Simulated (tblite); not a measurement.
# Geometry relaxation of C5H18Si3 (part 1 of 3)

The run: geometry relaxation of C5H18Si3. Method and program: GFN2-xTB geometry optimisation, gas phase (tblite 0.8.0).

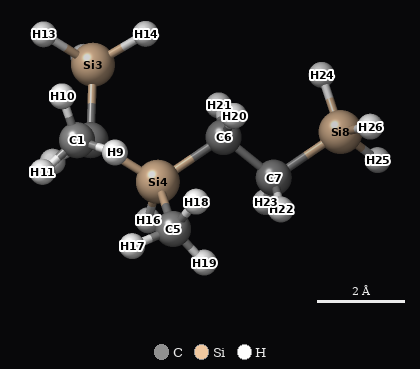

*The input geometry (ball-and-stick view, seen at a tilt; atoms are numbered from 1 in the order of the input).*

The input
```
{"job": {"kind": "relax", "xc": "GFN2-xTB", "basis": "xTB"}, "charge": 0, "multiplicity": 1}
C     -2.606100    -0.460600     1.076600
C     -2.049400    -0.370700    -0.345700
Si    -2.341400     1.332300    -0.937700
Si    -0.278900    -0.902300    -0.328300
C      0.068500    -1.877500     1.270100
C      0.948500     0.482500    -0.347600
C      2.342800    -0.126400    -0.426600
Si     3.589600     1.286200    -0.443800
H     -1.810300    -0.516200     1.845600
H     -3.247100     0.430100     1.289000
H     -3.212100    -1.372200     1.125600
H     -2.672300    -1.070500    -0.966200
H     -3.724100     1.717100    -0.477500
H     -1.442200     2.329200    -0.307800
H     -2.349400     1.463000    -2.399000
H     -0.073600    -1.814800    -1.448200
H     -0.800400    -2.503800     1.504700
H      0.285100    -1.137300     2.070800
H      0.998900    -2.443600     1.115600
H      0.887800     1.014400     0.624700
H      0.801800     1.168100    -1.207200
H      2.545100    -0.801100     0.420800
H      2.468500    -0.713900    -1.360100
H      2.921500     2.455500    -1.028400
H      4.739700     0.882500    -1.255300
H      3.988300     1.572800     0.949000
```

The first line tells a small driver script what to run in tblite; the rest is the geometry in Å.

Launched with:
```bash
OMP_NUM_THREADS=1 python <driver script> task.json out
```

The program's output
```
step      E/eV     max force
  0    -680.75976    2.366
  1    -680.95433    0.852
  2    -681.04739    0.636
  3    -681.10305    0.525
  4    -681.14776    0.448
  5    -681.17633    0.311
  6    -681.19467    0.283
  7    -681.21277    0.347
  8    -681.23129    0.345
  9    -681.24818    0.272
 10    -681.26245    0.213
 11    -681.27491    0.241
 12    -681.28676    0.294
 13    -681.29789    0.242
 14    -681.30662    0.184
 15    -681.31419    0.169
 16    -681.32262    0.247
 17    -681.33131    0.272
 18    -681.33872    0.163
 19    -681.34456    0.138
 20    -681.35018    0.180
 21    -681.35674    0.266
 22    -681.36354    0.248
 23    -681.36928    0.145
 24    -681.37415    0.137
 25    -681.37908    0.178
 26    -681.38459    0.217
 27    -681.39001    0.146
 28    -681.39433    0.129
 29    -681.39793    0.123
 30    -681.40164    0.171
 31    -681.40556    0.158
 32    -681.40956    0.138
 33    -681.41365    0.136
 34    -681.41831    0.178
 35    -681.42395    0.223
 36    -681.42858    0.248
 37    -681.43377    0.263
 38    -681.43922    0.135
 39    -681.44426    0.113
 40    -681.44827    0.129
 41    -681.45338    0.125
 42    -681.45726    0.116
 43    -681.46107    0.119
 44    -681.46434    0.137
 45    -681.46648    0.134
 46    -681.46802    0.127
 47    -681.46946    0.107
 48    -681.47145    0.081
 49    -681.47259    0.086
 50    -681.47418    0.106
 51    -681.47552    0.111
 52    -681.47715    0.096
 53    -681.47867    0.073
 54    -681.47984    0.070
 55    -681.48065    0.065
 56    -681.48143    0.063
 57    -681.48240    0.066
 58    -681.48348    0.086
 59    -681.48442    0.072
 60    -681.48511    0.045
 61    -681.48564    0.039
 62    -681.48613    0.044
 63    -681.48669    0.047
 64    -681.48713    0.038
 65    -681.48752    0.040
 66    -681.48799    0.042
 67    -681.48864    0.058
 68    -681.48943    0.071
 69    -681.49019    0.059
 70    -681.49089    0.065
 71    -681.49168    0.066
 72    -681.49276    0.070
 73    -681.49407    0.072
 74    -681.49523    0.058
 75    -681.49614    0.066
 76    -681.49714    0.071
 77    -681.49838    0.090
 78    -681.49966    0.079
 79    -681.50068    0.048
 80    -681.50147    0.054
 81    -681.50230    0.065
 82    -681.50338    0.069
 83    -681.50454    0.059
 84    -681.50506    0.059
 85    -681.50574    0.048
 86    -681.50608    0.042
 87    -681.50689    0.033
 88    -681.50713    0.033
 89    -681.50749    0.032
 90    -681.50768    0.032
 91    -681.50797    0.034
 92    -681.50824    0.034
 93    -681.50852    0.028
 94    -681.50876    0.032
 95    -681.50900    0.032
 96    -681.50923    0.034
 97    -681.50943    0.027
 98    -681.50961    0.024
 99    -681.50978    0.028
100    -681.50997    0.030
101    -681.51016    0.029
102    -681.51034    0.028
103    -681.51052    0.032
104    -681.51074    0.031
105    -681.51100    0.036
106    -681.51125    0.030
107    -681.51144    0.032
108    -681.51163    0.029
109    -681.51189    0.034
110    -681.51220    0.042
111    -681.51246    0.030
112    -681.51261    0.024
113    -681.51270    0.021
114    -681.51282    0.028
115    -681.51299    0.035
116    -681.51320    0.034
117    -681.51341    0.032
118    -681.51366    0.036
119    -681.51401    0.041
120    -681.51455    0.049
121    -681.51528    0.057
122    -681.51612    0.056
123    -681.51696    0.054
124    -681.51769    0.058
125    -681.51828    0.055
126    -681.51875    0.043
127    -681.51920    0.041
128    -681.51974    0.048
129    -681.52038    0.070
130    -681.52100    0.064
131    -681.52149    0.035
132    -681.52175    0.034
133    -681.52204    0.039
134    -681.52244    0.047
135    -681.52290    0.036
136    -681.52318    0.031
137    -681.52344    0.038
138    -681.52371    0.034
139    -681.52400    0.031
140    -681.52424    0.026
141    -681.52442    0.026
142    -681.52459    0.024
143    -681.52478    0.029
144    -681.52498    0.031
145    -681.52516    0.026
146    -681.52531    0.030
147    -681.52545    0.031
148    -681.52559    0.027
149    -681.52571    0.022
150    -681.52580    0.018
151    -681.52587    0.019
152    -681.52596    0.021
153    -681.52608    0.021
154    -681.52621    0.021
155    -681.52631    0.018
156    -681.52639    0.018
157    -681.52647    0.018
158    -681.52658    0.024
159    -681.52673    0.027
160    -681.52687    0.029
161    -681.52699    0.024
162    -681.52710    0.023
163    -681.52723    0.026
164    -681.52739    0.028
165    -681.52755    0.026
166    -681.52770    0.025
167    -681.52786    0.030
168    -681.52811    0.049
169    -681.52846    0.059
170    -681.52880    0.045
171    -681.52902    0.029
172    -681.52918    0.027
173    -681.52932    0.034
174    -681.52954    0.040
175    -681.52975    0.032
176    -681.52995    0.025
177    -681.53008    0.021
178    -681.53017    0.020
179    -681.53026    0.021
180    -681.53034    0.019
181    -681.53044    0.018
182    -681.53053    0.018
183    -681.53063    0.019
184    -681.53072    0.018
185    -681.53081    0.022
186    -681.53088    0.022
187    -681.53097    0.025
188    -681.53105    0.023
189    -681.53113    0.017
190    -681.53120    0.017
191    -681.53126    0.018
192    -681.53133    0.021
193    -681.53141    0.019
194    -681.53148    0.016
195    -681.53154    0.016
196    -681.53160    0.020
197    -681.53167    0.025
198    -681.53176    0.026
199    -681.53184    0.019
200    -681.53191    0.017
201    -681.53197    0.018
202    -681.53203    0.019
203    -681.53208    0.017
204    -681.53212    0.013
205    -681.53216    0.013
206    -681.53220    0.016
207    -681.53224    0.014
208    -681.53227    0.013
209    -681.53229    0.010
```

Trajectory as extended XYZ (Å, eV, eV/Å), 19 of the 210 frames kept, from step=0 to step=209
```
26
Properties=species:S:1:pos:R:3:forces:R:3 step=0 energy=-680.75976
C    -2.6061   -0.4606    1.0766   -0.4580   0.2480   0.6190
C    -2.0494   -0.3707   -0.3457   -1.2100  -1.2790   0.1280
Si   -2.3414    1.3323   -0.9377   -0.8610   2.1340  -0.5500
Si   -0.2789   -0.9023   -0.3283    0.2250  -1.2660  -0.1170
C     0.0685   -1.8775    1.2701    0.4510   0.4800  -0.0470
C     0.9485    0.4825   -0.3476    0.4020   0.4230   0.1480
C     2.3428   -0.1264   -0.4266    0.5370  -0.1950  -0.3990
Si    3.5896    1.2862   -0.4438    0.4210   0.2390   0.1710
H    -1.8103   -0.5162    1.8456   -0.7490   0.2010  -0.4390
H    -3.2471    0.4301    1.2890    0.3710  -0.9120   0.1720
H    -3.2121   -1.3722    1.1256    0.0700   0.3190   0.4190
H    -2.6723   -1.0705   -0.9662    0.6730   0.5300   0.3160
H    -3.7241    1.7171   -0.4775    0.4420  -0.0740  -0.2560
H    -1.4422    2.3292   -0.3078   -0.1450  -0.2410  -0.1710
H    -2.3494    1.4630   -2.3990    0.1640  -0.0380   0.0660
H    -0.0736   -1.8148   -1.4482    0.1220  -0.1620  -0.3530
H    -0.8004   -2.5038    1.5047    0.7620   0.0470   0.2160
H     0.2851   -1.1373    2.0708   -0.2980  -0.7660  -0.2430
H     0.9989   -2.4436    1.1156   -0.6480  -0.1420   0.3150
H     0.8878    1.0144    0.6247   -0.0450   0.1720  -0.7430
H     0.8018    1.1681   -1.2072    0.0440  -0.2110   0.7350
H     2.5451   -0.8011    0.4208   -0.2350   0.1890  -0.4060
H     2.4685   -0.7139   -1.3601   -0.2690   0.1520   0.5630
H     2.9215    2.4555   -1.0284    0.1620   0.0100   0.0180
H     4.7397    0.8825   -1.2553    0.0770   0.1010   0.0570
H     3.9883    1.5728    0.9490   -0.0030   0.0420  -0.2170
26
Properties=species:S:1:pos:R:3:forces:R:3 step=12 energy=-681.28676
C    -2.7026   -0.4669    1.1298    0.0260  -0.0240  -0.0700
C    -2.1170   -0.3537   -0.2903    0.0800   0.1200  -0.1310
Si   -2.4122    1.4158   -0.9661    0.1590  -0.1610   0.0300
Si   -0.2951   -0.9958   -0.3355   -0.1390   0.2320  -0.1160
C     0.1015   -1.9526    1.2654   -0.0040   0.0420  -0.0400
C     0.9561    0.4496   -0.3631   -0.0210  -0.1200   0.0360
C     2.3856   -0.0919   -0.4564   -0.0170   0.0310  -0.0180
Si    3.6686    1.3074   -0.4528    0.0090   0.0820  -0.0260
H    -1.9091   -0.4488    1.8672   -0.0360   0.0970   0.1300
H    -3.3865    0.3437    1.3692   -0.0480   0.0470  -0.0620
H    -3.2530   -1.3929    1.2606    0.0130  -0.1640  -0.0260
H    -2.6835   -1.0017   -0.9689   -0.0290  -0.0440   0.1720
H    -3.7651    1.8220   -0.5836   -0.0910   0.0200  -0.0380
H    -1.4716    2.3533   -0.3664    0.0550   0.1200   0.0820
H    -2.2797    1.4834   -2.4218    0.0170  -0.0740  -0.0140
H    -0.0554   -1.8372   -1.5304   -0.0840   0.0270   0.0870
H    -0.7066   -2.6027    1.5793   -0.0070  -0.0620  -0.0190
H     0.2823   -1.2364    2.0598   -0.0030   0.0030   0.1570
H     0.9997   -2.5523    1.1820    0.0240  -0.0880  -0.1050
H     0.8570    1.0371    0.5547    0.0090   0.0080  -0.0980
H     0.7765    1.1368   -1.1960   -0.0300  -0.1510   0.1120
H     2.5707   -0.7706    0.3781   -0.0100   0.0240  -0.0240
H     2.4676   -0.6976   -1.3596    0.0440   0.0210  -0.0320
H     3.0488    2.4978   -1.0347    0.0210   0.0590  -0.0640
H     4.8548    0.9504   -1.2316    0.0250  -0.0360   0.0270
H     4.0471    1.6264    0.9243    0.0370  -0.0100   0.0510
26
Properties=species:S:1:pos:R:3:forces:R:3 step=23 energy=-681.36928
C    -2.7530   -0.4502    1.1678   -0.0090  -0.0300   0.0250
C    -2.1281   -0.3155   -0.2322   -0.0200  -0.0830   0.0690
Si   -2.3784    1.4323   -0.9558   -0.0100  -0.0190   0.0290
Si   -0.3235   -0.9908   -0.2891   -0.0090   0.1180  -0.0320
C     0.0959   -2.0079    1.2676    0.0140   0.0060  -0.0610
C     0.9603    0.4274   -0.3705   -0.0230  -0.0020   0.0060
C     2.4131   -0.0482   -0.4796   -0.0930  -0.0910  -0.0390
Si    3.6981    1.3573   -0.4618   -0.0360  -0.0610   0.0120
H    -2.0233   -0.3000    1.9606   -0.0290   0.1320  -0.0520
H    -3.5679    0.2587    1.3210    0.0530  -0.0370  -0.0270
H    -3.1673   -1.4497    1.2957    0.0510  -0.0130   0.0420
H    -2.7141   -0.9751   -0.8823    0.0530   0.0440  -0.0560
H    -3.7605    1.8608   -0.7100   -0.0240  -0.0230   0.0120
H    -1.4969    2.4230   -0.3385    0.0220  -0.0040   0.0170
H    -2.1756    1.3920   -2.4044    0.0770   0.0000  -0.0160
H    -0.1771   -1.8345   -1.5023   -0.0060   0.0540   0.1200
H    -0.6984   -2.6910    1.5490    0.0140  -0.0250  -0.0350
H     0.3018   -1.3708    2.1250   -0.0170  -0.0070  -0.0480
H     0.9898   -2.5929    1.0767    0.0030  -0.0790   0.0740
H     0.8664    1.0617    0.5152   -0.0340  -0.0040  -0.0480
H     0.7207    1.0568   -1.2312    0.0890   0.0260   0.0620
H     2.6312   -0.7413    0.3354   -0.0350   0.0380   0.0390
H     2.5187   -0.6369   -1.3908   -0.0100   0.0000  -0.0940
H     3.1614    2.5577   -1.0954   -0.0610   0.0570  -0.0320
H     4.9043    0.9458   -1.1735    0.0790  -0.0620  -0.0720
H     4.0814    1.6539    0.9168   -0.0390   0.0620   0.1040
26
Properties=species:S:1:pos:R:3:forces:R:3 step=35 energy=-681.42395
C    -2.7687   -0.4244    1.1913   -0.0060  -0.0130   0.1310
C    -2.1256   -0.3093   -0.1933   -0.0300   0.0720   0.0340
Si   -2.3477    1.4381   -0.9255    0.0210  -0.0250  -0.0690
Si   -0.3142   -0.9511   -0.2602   -0.0880  -0.1800   0.0990
C     0.1036   -2.0633    1.2387   -0.0350   0.0120  -0.0020
C     0.9613    0.4619   -0.3816   -0.0210  -0.0420   0.0290
C     2.3965   -0.0415   -0.5078    0.0900  -0.0460  -0.0200
Si    3.6919    1.3513   -0.4708    0.0400   0.0630  -0.0020
H    -2.1190   -0.0260    1.9683   -0.0270   0.0950  -0.0410
H    -3.7199    0.1143    1.2372    0.1310  -0.0890  -0.0150
H    -2.9685   -1.4668    1.4429    0.0330   0.0340  -0.0300
H    -2.6992   -0.9698   -0.8522    0.0210   0.0070  -0.0230
H    -3.7597    1.8304   -0.7887    0.0960   0.0050  -0.0190
H    -1.5015    2.4463   -0.2742   -0.0940  -0.0670   0.0160
H    -1.9868    1.3507   -2.3459   -0.0330   0.0720   0.0330
H    -0.2285   -1.8136   -1.4537    0.0810   0.0090  -0.1040
H    -0.7119   -2.7512    1.4516    0.0410   0.0700   0.0050
H     0.2848   -1.4750    2.1372   -0.0110  -0.0730  -0.0650
H     0.9870   -2.6735    1.0550   -0.0630   0.1350  -0.0030
H     0.8877    1.1060    0.4947   -0.0270   0.0400   0.0610
H     0.7415    1.0911   -1.2439   -0.0700   0.0190  -0.0040
H     2.6046   -0.7549    0.2883    0.0150  -0.0090   0.1130
H     2.4910   -0.6102   -1.4310   -0.0260  -0.0270  -0.1320
H     3.1798    2.5505   -1.1433    0.0040  -0.0630  -0.0380
H     4.9165    0.8919   -1.1389   -0.0470   0.0350   0.0620
H     3.9839    1.7208    0.9193    0.0050  -0.0330  -0.0150
26
Properties=species:S:1:pos:R:3:forces:R:3 step=46 energy=-681.46802
C    -2.7325   -0.3956    1.2100    0.0030   0.0270  -0.0320
C    -2.1121   -0.3160   -0.1890   -0.0730   0.0570  -0.0180
Si   -2.3209    1.4304   -0.9312   -0.0140  -0.0130   0.0290
Si   -0.3112   -0.9701   -0.2643   -0.1070   0.0500  -0.0480
C     0.0819   -2.0845    1.2231    0.0030  -0.0260   0.0010
C     0.9456    0.4548   -0.3610    0.0030   0.0020   0.0160
C     2.3755   -0.0556   -0.5253    0.0350  -0.0250   0.0190
Si    3.6645    1.3386   -0.4776    0.0300   0.0360  -0.0200
H    -2.1820    0.2060    1.9284    0.0770   0.0360  -0.0190
H    -3.7588   -0.0296    1.1996   -0.0100  -0.0160  -0.0220
H    -2.7504   -1.4209    1.5765    0.0180   0.0030  -0.0210
H    -2.6988   -0.9836   -0.8297    0.0070  -0.0120   0.0180
H    -3.7344    1.8185   -0.8563   -0.0070  -0.0170  -0.0300
H    -1.5518    2.4226   -0.1750   -0.0040  -0.0190   0.0000
H    -1.8875    1.4235   -2.3327   -0.0230   0.0000   0.0540
H    -0.1489   -1.7596   -1.5008   -0.0320  -0.0570  -0.0380
H    -0.7206   -2.7880    1.4144   -0.0250  -0.0330   0.0090
H     0.2394   -1.5081    2.1295    0.0040   0.0040   0.0150
H     0.9782   -2.6652    1.0360    0.0610  -0.0150   0.0350
H     0.8839    1.0870    0.5255    0.0040   0.0050   0.0360
H     0.7010    1.0934   -1.2107   -0.0040   0.0310   0.0200
H     2.5900   -0.7728    0.2669    0.0330  -0.0370   0.0400
H     2.4401   -0.6146   -1.4595    0.0270   0.0140  -0.0300
H     3.1604    2.4898   -1.2294    0.0100   0.0120  -0.0100
H     4.9259    0.8859   -1.0689    0.0040  -0.0140   0.0140
H     3.9024    1.7365    0.9146   -0.0220   0.0070  -0.0210
```

The GFN2-xTB geometry optimisation behind this (26 atoms in its input) took 10 s of wall time on one thread of Intel Xeon at 2.5 GHz, with a peak memory of 0.18 GiB. The host was shared with other jobs, which can slow a run.
